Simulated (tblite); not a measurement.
C₃H₃F₃: geometry relaxation

The run: geometry relaxation of C₃H₃F₃ (3,3,3-trifluoropropene). Method and program: GFN2-xTB geometry optimisation, gas phase (tblite 0.8.0).

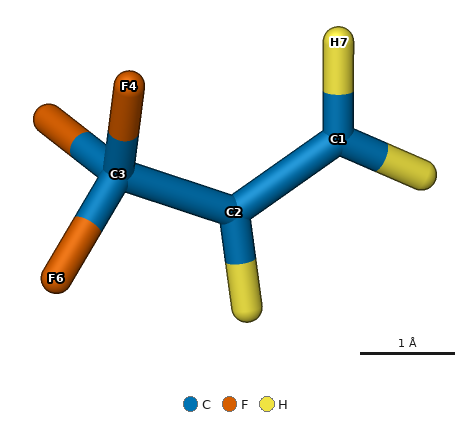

**Figure 1.** The structure as given in the input (stick view, seen at a tilt; atoms are numbered from 1 in the order of the input).

Input:
```
{"job": {"xc": "GFN2-xTB", "basis": "xTB", "kind": "relax"}, "charge": 0, "multiplicity": 1}
C      1.406500    -0.035200    -0.087300
C      0.124800    -0.445300    -0.318000
C     -1.045000     0.229900     0.200200
F     -0.847400     0.936300     1.345600
F     -1.404000     1.149600    -0.771300
F     -2.067300    -0.694900     0.374300
H      1.641800     0.895200     0.411000
H      2.215800    -0.610500    -0.454400
H      0.028900    -1.401100    -0.800900
```

The first line tells a small driver script what to run in tblite; the rest is the geometry in Å.

Hardware: 1 CPU thread, shared host.

Command:
```bash
OMP_NUM_THREADS=1 python <driver script> task.json out
```

Log:
```
step      E/eV     max force
  0    -601.63322    4.236
  1    -601.78267    3.457
  2    -601.88621    0.889
  3    -601.92577    0.497
  4    -601.94221    0.307
  5    -601.94617    0.251
  6    -601.95000    0.167
  7    -601.95199    0.164
  8    -601.95334    0.104
  9    -601.95409    0.070
 10    -601.95460    0.075
 11    -601.95498    0.064
 12    -601.95538    0.073
 13    -601.95586    0.071
 14    -601.95631    0.069
 15    -601.95666    0.051
 16    -601.95695    0.062
 17    -601.95726    0.065
 18    -601.95754    0.058
 19    -601.95771    0.034
 20    -601.95779    0.027
 21    -601.95786    0.028
 22    -601.95794    0.034
 23    -601.95802    0.029
 24    -601.95807    0.021
 25    -601.95811    0.018
 26    -601.95815    0.021
 27    -601.95820    0.026
 28    -601.95828    0.028
 29    -601.95841    0.041
 30    -601.95868    0.064
 31    -601.95929    0.113
 32    -601.96036    0.179
 33    -601.96157    0.169
 34    -601.96343    0.117
 35    -601.96399    0.137
 36    -601.96505    0.150
 37    -601.96607    0.146
 38    -601.96734    0.096
 39    -601.96771    0.063
 40    -601.96828    0.090
 41    -601.96891    0.114
 42    -601.96936    0.083
 43    -601.96960    0.039
 44    -601.96970    0.042
 45    -601.96977    0.029
 46    -601.96986    0.020
 47    -601.96991    0.014
 48    -601.96994    0.014
 49    -601.96996    0.014
 50    -601.96998    0.017
 51    -601.97001    0.011
 52    -601.97003    0.011
 53    -601.97004    0.007
 54    -601.97005    0.006
 55    -601.97005    0.005
 56    -601.97006    0.004
```

Trajectory as extended XYZ (Å, eV, eV/Å), 12 frames, from step=0 to step=56:
```
9
Properties=species:S:1:pos:R:3:forces:R:3 step=0 energy=-601.63322
C     1.4065   -0.0352   -0.0873   -2.4310   0.0280  -0.1970
C     0.1248   -0.4453   -0.3180    4.1450  -0.5070   0.7090
C    -1.0450    0.2299    0.2002   -1.1410   0.4920  -0.3130
F    -0.8474    0.9363    1.3456   -0.5120  -0.7020  -0.8690
F    -1.4040    1.1496   -0.7713   -0.6140  -0.4820   1.0190
F    -2.0673   -0.6949    0.3743    0.7850   1.5890   0.0110
H     1.6418    0.8952    0.4110   -0.1290  -0.1700   0.0130
H     2.2158   -0.6105   -0.4544    0.4330  -0.2470  -0.2320
H     0.0289   -1.4011   -0.8009   -0.5370   0.0000  -0.1410
9
Properties=species:S:1:pos:R:3:forces:R:3 step=5 energy=-601.94617
C     1.4132   -0.0270   -0.0948    0.0280  -0.0590   0.0110
C     0.1928   -0.4868   -0.2821    0.0420  -0.0100  -0.0680
C    -1.0340    0.2311    0.1708   -0.1170   0.0620   0.0840
F    -0.8748    0.9073    1.3163    0.1050   0.0480   0.0710
F    -1.4566    1.1353   -0.7335   -0.0630  -0.0140  -0.0620
F    -2.0512   -0.6175    0.3744   -0.1120  -0.0160  -0.0440
H     1.6296    0.8949    0.4185   -0.0560  -0.0310   0.0100
H     2.2376   -0.6073   -0.4595    0.2440   0.0600  -0.0090
H    -0.0023   -1.4060   -0.8108   -0.0700  -0.0400   0.0080
9
Properties=species:S:1:pos:R:3:forces:R:3 step=10 energy=-601.95460
C     1.4194   -0.0384   -0.0962   -0.0740  -0.0050  -0.0130
C     0.1935   -0.4894   -0.2880    0.0430  -0.0270  -0.0050
C    -1.0381    0.2336    0.1731    0.0470  -0.0060  -0.0090
F    -0.8626    0.9102    1.3179    0.0140  -0.0070  -0.0290
F    -1.4677    1.1315   -0.7345    0.0150   0.0330  -0.0120
F    -2.0629   -0.6095    0.3719    0.0220  -0.0010   0.0410
H     1.6178    0.8854    0.4204   -0.0260   0.0110   0.0340
H     2.2715   -0.5890   -0.4564   -0.0170   0.0240   0.0130
H    -0.0166   -1.4104   -0.8089   -0.0230  -0.0210  -0.0190
9
Properties=species:S:1:pos:R:3:forces:R:3 step=15 energy=-601.95666
C     1.4118   -0.0390   -0.0970    0.0350   0.0040   0.0180
C     0.1920   -0.4998   -0.2959   -0.0260   0.0130  -0.0030
C    -1.0318    0.2326    0.1692   -0.0070  -0.0070   0.0100
F    -0.8467    0.9119    1.3101    0.0400   0.0140   0.0040
F    -1.4609    1.1349   -0.7366    0.0020  -0.0480   0.0080
F    -2.0570   -0.6062    0.3841   -0.0150   0.0250  -0.0130
H     1.5982    0.8818    0.4317   -0.0510  -0.0010   0.0000
H     2.2767   -0.5724   -0.4501   -0.0150  -0.0230  -0.0100
H    -0.0281   -1.4200   -0.8162    0.0370   0.0230  -0.0140
9
Properties=species:S:1:pos:R:3:forces:R:3 step=20 energy=-601.95779
C     1.4088   -0.0399   -0.0941   -0.0040  -0.0020   0.0030
C     0.1913   -0.5036   -0.2994   -0.0030  -0.0090   0.0050
C    -1.0282    0.2306    0.1699   -0.0140   0.0030  -0.0050
F    -0.8290    0.9153    1.3057   -0.0020  -0.0010  -0.0040
F    -1.4576    1.1287   -0.7386   -0.0090   0.0080  -0.0120
F    -2.0582   -0.5993    0.3911   -0.0080   0.0010   0.0260
H     1.5765    0.8812    0.4394    0.0220  -0.0030   0.0040
H     2.2753   -0.5690   -0.4489    0.0060   0.0060   0.0050
H    -0.0247   -1.4201   -0.8257    0.0130  -0.0030  -0.0220
9
Properties=species:S:1:pos:R:3:forces:R:3 step=25 energy=-601.95811
C     1.4071   -0.0408   -0.0921   -0.0060  -0.0020  -0.0010
C     0.1901   -0.5059   -0.3003    0.0100   0.0110  -0.0110
C    -1.0299    0.2298    0.1692    0.0130  -0.0040   0.0040
F    -0.8244    0.9174    1.3024   -0.0040   0.0120  -0.0080
F    -1.4598    1.1262   -0.7412   -0.0090  -0.0140   0.0030
F    -2.0611   -0.5958    0.4000    0.0060  -0.0030  -0.0010
H     1.5761    0.8792    0.4430    0.0050  -0.0070   0.0120
H     2.2757   -0.5667   -0.4469   -0.0050  -0.0030   0.0010
H    -0.0196   -1.4194   -0.8349   -0.0110   0.0100   0.0020
9
Properties=species:S:1:pos:R:3:forces:R:3 step=30 energy=-601.95868
C     1.4067   -0.0419   -0.0879    0.0460  -0.0030   0.0170
C     0.1906   -0.5018   -0.3086   -0.0400  -0.0120   0.0490
C    -1.0286    0.2285    0.1692   -0.0450   0.0370  -0.0240
F    -0.8186    0.9327    1.2907    0.0140  -0.0080   0.0070
F    -1.4739    1.1107   -0.7473   -0.0110   0.0240  -0.0340
F    -2.0569   -0.5965    0.4176    0.0420  -0.0340   0.0140
H     1.5814    0.8684    0.4623   -0.0260  -0.0090   0.0010
H     2.2746   -0.5668   -0.4440    0.0190  -0.0140  -0.0220
H    -0.0210   -1.4094   -0.8527    0.0010   0.0200  -0.0080
9
Properties=species:S:1:pos:R:3:forces:R:3 step=35 energy=-601.96399
C     1.4142   -0.0659   -0.0443   -0.0560  -0.0780   0.0340
C     0.1908   -0.4628   -0.3424    0.0520   0.0000  -0.0690
C    -1.0337    0.2392    0.1563    0.0210   0.0050   0.0340
F    -0.7758    1.0539    1.1885   -0.1270   0.0380  -0.0360
F    -1.6020    0.9928   -0.8082    0.0270  -0.0160   0.1120
F    -1.9839   -0.6216    0.5632    0.0710   0.0660  -0.0060
H     1.6049    0.7656    0.6160   -0.0470  -0.0160  -0.0550
H     2.2722   -0.5817   -0.4377    0.0130   0.0010   0.0000
H    -0.0325   -1.2956   -0.9920    0.0470   0.0000  -0.0130
9
Properties=species:S:1:pos:R:3:forces:R:3 step=40 energy=-601.96828
C     1.4167   -0.0927   -0.0191    0.0290   0.0520  -0.0240
C     0.1945   -0.4423   -0.3677   -0.0770  -0.0040  -0.0140
C    -1.0301    0.2477    0.1534   -0.0570   0.0060  -0.0120
F    -0.7813    1.1240    1.1356    0.0010  -0.0500  -0.0350
F    -1.6620    0.9372   -0.8195    0.0290  -0.0570   0.0630
F    -1.9312   -0.6292    0.6351    0.0480   0.0650  -0.0210
H     1.6017    0.7092    0.6775   -0.0060  -0.0230  -0.0100
H     2.2749   -0.5913   -0.4330    0.0170  -0.0240   0.0340
H    -0.0289   -1.2386   -1.0631    0.0150   0.0340   0.0170
9
Properties=species:S:1:pos:R:3:forces:R:3 step=45 energy=-601.96977
C     1.4164   -0.1072   -0.0037   -0.0230  -0.0120   0.0130
C     0.1949   -0.4208   -0.3903    0.0190   0.0170  -0.0100
C    -1.0309    0.2531    0.1473   -0.0030   0.0020  -0.0060
F    -0.7728    1.1812    1.0773    0.0070  -0.0220  -0.0070
F    -1.7216    0.8717   -0.8290   -0.0060  -0.0050   0.0110
F    -1.8823   -0.6261    0.7069    0.0140   0.0120  -0.0040
H     1.5981    0.6496    0.7417    0.0010   0.0040  -0.0140
H     2.2761   -0.6034   -0.4187   -0.0060   0.0000   0.0120
H    -0.0237   -1.1741   -1.1322   -0.0020   0.0040   0.0070
9
Properties=species:S:1:pos:R:3:forces:R:3 step=50 energy=-601.96998
C     1.4148   -0.1129    0.0030    0.0040   0.0000  -0.0060
C     0.1955   -0.4127   -0.3997   -0.0010  -0.0080   0.0000
C    -1.0302    0.2552    0.1439    0.0030   0.0020  -0.0010
F    -0.7683    1.1939    1.0613    0.0030   0.0120   0.0050
F    -1.7402    0.8549   -0.8290   -0.0100   0.0130  -0.0020
F    -1.8652   -0.6254    0.7250   -0.0040  -0.0150   0.0030
H     1.5958    0.6359    0.7561   -0.0020   0.0080   0.0040
H     2.2751   -0.6081   -0.4110    0.0040  -0.0080   0.0030
H    -0.0228   -1.1568   -1.1503    0.0030  -0.0040  -0.0060
9
Properties=species:S:1:pos:R:3:forces:R:3 step=56 energy=-601.97006
C     1.4147   -0.1112    0.0009    0.0030   0.0010   0.0010
C     0.1954   -0.4144   -0.3993   -0.0030   0.0020  -0.0010
C    -1.0302    0.2553    0.1437    0.0010   0.0000   0.0000
F    -0.7677    1.1890    1.0664    0.0010  -0.0010   0.0020
F    -1.7379    0.8632   -0.8261    0.0000  -0.0020  -0.0020
F    -1.8678   -0.6275    0.7183    0.0000   0.0000   0.0000
H     1.5947    0.6433    0.7489    0.0010  -0.0010  -0.0010
H     2.2753   -0.6100   -0.4086   -0.0010   0.0010   0.0020
H    -0.0223   -1.1636   -1.1451   -0.0020  -0.0010  -0.0010
```

Key numbers:

| quantity | value |
| --- | --- |
| outcome | converged |
| total energy | −601.9701 eV |
| peak memory | 0.18 GiB |

Cost: the GFN2-xTB geometry optimisation behind this (9 atoms in its input) took 0.13 s of wall time on one thread of Intel Xeon 6975P-C. The machine was shared with other jobs.
